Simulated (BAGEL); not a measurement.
# CH5BrSi (SMILES C[SiH2]Br) at RI-MP2/cc-pVDZ (density fitting with qzvpp-jkfit)

What is the energy change on altering one bond length of CH5BrSi at RI-MP2/cc-pVDZ (density fitting with qzvpp-jkfit)? 

The calculation is run with BAGEL 1.2.2.

6 further runs of the same task are left out: 3 that didn't finish, 3 set aside as unsound or not needed.

**1. The system as given**

CH5BrSi: 8 atoms, total charge 0, spin state singlet. SMILES: `C[SiH2]Br`. Geometry: relaxed at PBE0-D4/def2-TZVP.

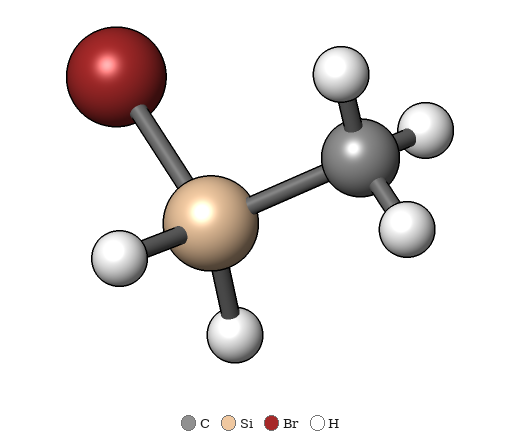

Viewed from a chosen angle; carbon grey, silicon light orange, bromine red, hydrogen white.

**2. A single-point energy at RI-MP2/cc-pVDZ (density fitting with qzvpp-jkfit)**

The input, job.json:

```json
{ "bagel": [

{
  "title": "molecule",
  "basis": "cc-pvdz.json",
  "df_basis": "qzvpp-jkfit",
  "angstrom": true,
  "geometry": [
    { "atom": "C", "xyz": [      -0.636100,       0.768700,      -0.155100 ] },
    { "atom": "Si", "xyz": [       0.491300,      -0.703900,      -0.042700 ] },
    { "atom": "Br", "xyz": [       1.611200,      -0.645500,       1.883500 ] },
    { "atom": "H", "xyz": [      -1.187100,       0.744000,      -1.099600 ] },
    { "atom": "H", "xyz": [      -0.063700,       1.697300,      -0.112300 ] },
    { "atom": "H", "xyz": [      -1.355900,       0.767500,       0.665700 ] },
    { "atom": "H", "xyz": [       1.499400,      -0.707000,      -1.130400 ] },
    { "atom": "H", "xyz": [      -0.266900,      -1.978200,      -0.065000 ] }
  ]
},

{
  "title": "hf"
},

{
  "title": "mp2",
  "ncore": 15
}

]}
```

The basis set cc-pVDZ is read from a file made from the Basis Set Exchange's data (not shown).

Command:

```
BAGEL_NUM_THREADS=1 BAGEL job.json > job.out
```

What it wrote:

```text
* using 1 threads per process

  ===============================================================
  ===============================================================

  *** Geometry ***

  { "atom" : "C", "xyz" : [     -1.202055,      1.452632,     -0.293097 ] },
  { "atom" : "Si", "xyz" : [      0.928422,     -1.330178,     -0.080691 ] },
  { "atom" : "Br", "xyz" : [      3.044727,     -1.219818,      3.559299 ] },
  { "atom" : "H", "xyz" : [     -2.243294,      1.405956,     -2.077943 ] },
  { "atom" : "H", "xyz" : [     -0.120376,      3.207432,     -0.212216 ] },
  { "atom" : "H", "xyz" : [     -2.562280,      1.450365,      1.257991 ] },
  { "atom" : "H", "xyz" : [      2.833455,     -1.336036,     -2.136146 ] },
  { "atom" : "H", "xyz" : [     -0.504368,     -3.738256,     -0.122832 ] },

  Number of auxiliary basis functions:      559

  Since a DF basis is specified, we compute 2- and 3-index integrals:
    o Being stored without compression. Storage requirement is 0.032 GB

  Number of basis functions:       84
  Number of electrons      :       60

    * METHOD: MOLECULE                             0.33

  *** RHF ***

  === Nuclear Repulsion ===
   232.7167561413

      * DIIS with orbital gradients will be used.

  === RHF iteration (cc-pvdz.json) ===
      0      -2902.05754219          0.01146391           0.11
      1      -2902.13948927          0.00485407           0.10
      2      -2902.15264380          0.00117841           0.09
      3      -2902.15367372          0.00010927           0.10
      4      -2902.15368647          0.00003396           0.10
      5      -2902.15368778          0.00000902           0.09
      6      -2902.15368786          0.00000251           0.09
      7      -2902.15368786          0.00000062           0.10
      8      -2902.15368786          0.00000025           0.10
      9      -2902.15368786          0.00000006           0.10
     10      -2902.15368786          0.00000001           0.09
     11      -2902.15368786          0.00000000           0.10
    * SCF iteration converged.

    * Permanent dipole moment:
           (    0.561679,    -0.249092,     0.633748) a.u.

    * METHOD: HF                                   1.44

  *** RHF ***

  === Nuclear Repulsion ===
   232.7167561413

      * DIIS with orbital gradients will be used.

  === RHF iteration (cc-pvdz.json) ===
      0      -2902.15368786          0.00000000           0.10
    * SCF iteration converged.

    * Permanent dipole moment:
           (    0.561679,    -0.249092,     0.633748) a.u.

  === DF-MP2 calculation ===

    * freezing 15 orbitals
    * 3-index integral transformation done
    * assembly done

      MP2 correlation energy:   -0.3759085785      0.05

      MP2 total energy:       -2902.5295964424

    * METHOD: MP2                                  0.26

  ===============================================================
```

It took 2.2 s on 1 thread of Intel Xeon 6975P-C (Granite Rapids), shared host; peak memory 0.15 GiB.

**3. The distorted shape**

The input, mp2.json:

```json
{ "bagel": [

{
  "title": "molecule",
  "basis": "cc-pvdz.json",
  "df_basis": "qzvpp-jkfit",
  "angstrom": true,
  "geometry": [
    { "atom": "C", "xyz": [   -0.938507,    0.769630,    0.171185 ] },
    { "atom": "Si", "xyz": [    0.188893,   -0.702970,    0.283585 ] },
    { "atom": "Br", "xyz": [    1.308793,   -0.644570,    2.209785 ] },
    { "atom": "H", "xyz": [   -1.489507,    0.744930,   -0.773315 ] },
    { "atom": "H", "xyz": [   -0.366107,    1.698230,    0.213985 ] },
    { "atom": "H", "xyz": [   -1.658307,    0.768430,    0.991985 ] },
    { "atom": "H", "xyz": [    1.499400,   -0.707000,   -1.130400 ] },
    { "atom": "H", "xyz": [   -0.569307,   -1.977270,    0.261285 ] }
  ]
},
{ "title": "hf" },
{ "title": "mp2", "ncore": 15 }

]}
```

The basis set cc-pVDZ is read from a file made from the Basis Set Exchange's data (not shown).

Command:

```
BAGEL_NUM_THREADS=1 BAGEL mp2.json > mp2.out
```

What it wrote:

```text
* using 1 threads per process

  ===============================================================
  ===============================================================

  *** Geometry ***

  { "atom" : "C", "xyz" : [     -1.773521,      1.454390,      0.323493 ] },
  { "atom" : "Si", "xyz" : [      0.356956,     -1.328421,      0.535898 ] },
  { "atom" : "Br", "xyz" : [      2.473260,     -1.218061,      4.175888 ] },
  { "atom" : "H", "xyz" : [     -2.814760,      1.407714,     -1.461354 ] },
  { "atom" : "H", "xyz" : [     -0.691842,      3.209190,      0.404373 ] },
  { "atom" : "H", "xyz" : [     -3.133746,      1.452122,      1.874580 ] },
  { "atom" : "H", "xyz" : [      2.833455,     -1.336036,     -2.136146 ] },
  { "atom" : "H", "xyz" : [     -1.075834,     -3.736499,      0.493757 ] },

  Number of auxiliary basis functions:      559

  Since a DF basis is specified, we compute 2- and 3-index integrals:
    o Being stored without compression. Storage requirement is 0.032 GB

  Number of basis functions:       84
  Number of electrons      :       60

    * METHOD: MOLECULE                             0.31

  *** RHF ***

  === Nuclear Repulsion ===
   230.7543605149

      * DIIS with orbital gradients will be used.

  === RHF iteration (cc-pvdz.json) ===
      0      -2902.01697579          0.01132203           0.11
      1      -2902.09836424          0.00490026           0.10
      2      -2902.11196232          0.00116582           0.10
      3      -2902.11306019          0.00011843           0.10
      4      -2902.11307590          0.00004005           0.10
      5      -2902.11307779          0.00001170           0.10
      6      -2902.11307794          0.00000341           0.10
      7      -2902.11307796          0.00000088           0.11
      8      -2902.11307796          0.00000034           0.12
      9      -2902.11307796          0.00000009           0.14
     10      -2902.11307796          0.00000002           0.10
     11      -2902.11307796          0.00000001           0.10
    * SCF iteration converged.

    * Permanent dipole moment:
           (    0.771707,    -0.272627,     0.349757) a.u.

    * METHOD: HF                                   1.51

  *** RHF ***

  === Nuclear Repulsion ===
   230.7543605149

      * DIIS with orbital gradients will be used.

  === RHF iteration (cc-pvdz.json) ===
      0      -2902.11307796          0.00000000           0.09
    * SCF iteration converged.

    * Permanent dipole moment:
           (    0.771706,    -0.272627,     0.349757) a.u.

  === DF-MP2 calculation ===

    * freezing 15 orbitals
    * 3-index integral transformation done
    * assembly done

      MP2 correlation energy:   -0.3783537412      0.05

      MP2 total energy:       -2902.4914317011

    * METHOD: MP2                                  0.26

  ===============================================================
```

Run time: 2.3 s. Hardware: 1 thread of Intel Xeon 6975P-C (Granite Rapids), shared host; peak memory 0.15 GiB.

**4. Summary of results**

Level: RI-MP2/cc-pVDZ (density fitting with qzvpp-jkfit), 15 core orbitals frozen.

```
                                                          quantity           value
                                         first shape: total energy  -2902.52960 Eh
         first shape: correlation energy (15 core orbitals frozen)      -375.9 mEh
                                     distorted shape: total energy  -2902.49143 Eh
     distorted shape: correlation energy (15 core orbitals frozen)      -378.4 mEh
energy change with the Si2–H7 bond stretched from 1.483 to 1.928 Å        1.039 eV
```

**Reading.** With the Si2–H7 bond stretched from 1.483 to 1.928 Å the energy rises by 1.04 eV (24 kcal/mol). The first shape isn't relaxed at this level, so the change isn't measured from a minimum.
